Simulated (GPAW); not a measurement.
# CO in line between two Mg chains: one junction, four ways to compute it

The conductance of CO in line between two Mg chains at zero bias, for electrons of each energy, on one geometry (GPAW), by PBE and DZP basis; PBE and SZP basis; PBE and SZ basis; LDA and DZP basis. SZ, SZP and DZP are atomic-orbital bases of growing size. The atoms stand where they were built, without relaxation. Both spins are treated alike.

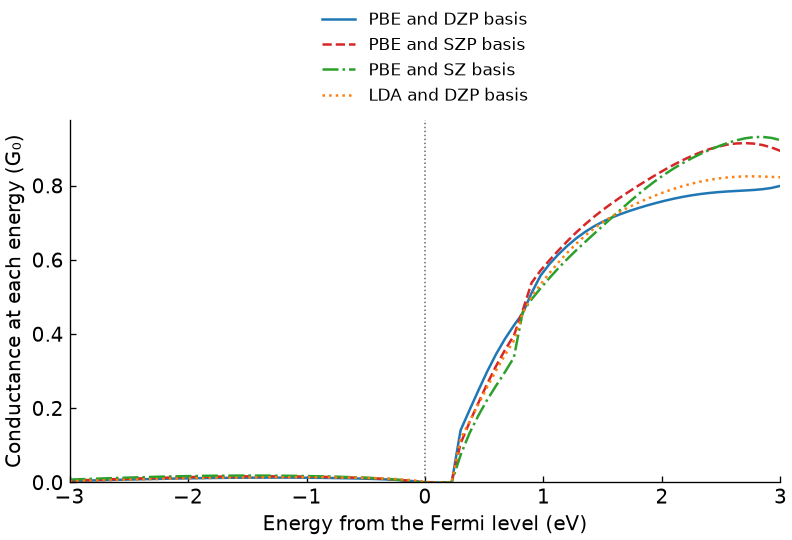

```
              run  conductance at the Fermi level (G₀ = 2e²/h)
PBE and DZP basis                                     0.000388
PBE and SZP basis                                  1.06 × 10⁻⁹
 PBE and SZ basis                                 6.11 × 10⁻¹⁰
LDA and DZP basis                                      0.00207
```

At the Fermi level the largest conductance, 0.00207 G₀ (LDA and DZP basis), is 3.4 × 10⁶ times the smallest, 6.11 × 10⁻¹⁰ G₀ (PBE and SZ basis). The largest difference from the first one anywhere in the window is 0.14 G₀.

Wall times in the study that this comes from, which may hold more runs than are used here (GPAW, transmission, Mg10CO, 12 atoms, k-mesh 1×1×3, transverse mesh 1×1), all on 1 thread of AMD EPYC 7R43 (Zen 3), shared host:

| level | basis | wall time |
| --- | --- | --- |
| PBE, LCAO | dzp | 2.3 min |
| PBE, LCAO | szp(dzp) | 1.8 min |
| PBE, LCAO | sz(dzp) | 90 s |
| LDA, LCAO | dzp | 1.9 min |
